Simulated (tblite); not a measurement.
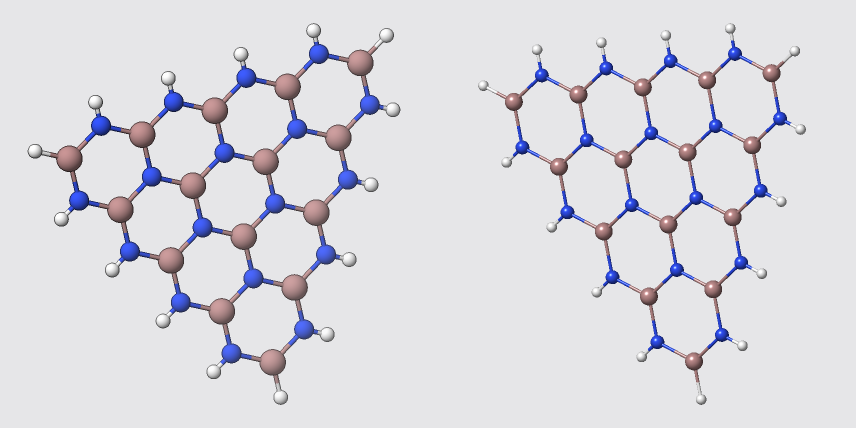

Two views of one molecule. Colours: nitrogen blue, gallium pink, hydrogen white.

Geometry: a distorted geometry made from a computed force field structure, not a minimum.

Give the formula.

Ga15H15N18, 48 atoms: 15 gallium, 15 hydrogen and 18 nitrogen.

How many bonds of each kind are drawn?

42 Ga–N, 12 N–H, 3 Ga–H. Sticks follow a distance rule.

Cost: the GFN2-xTB geometry optimisation behind this (48 atoms in its input) needed 8.5 s on 4 threads of AMD EPYC 7R43, with a peak memory of 0.16 GiB. The host was shared with other jobs, which can slow a run.
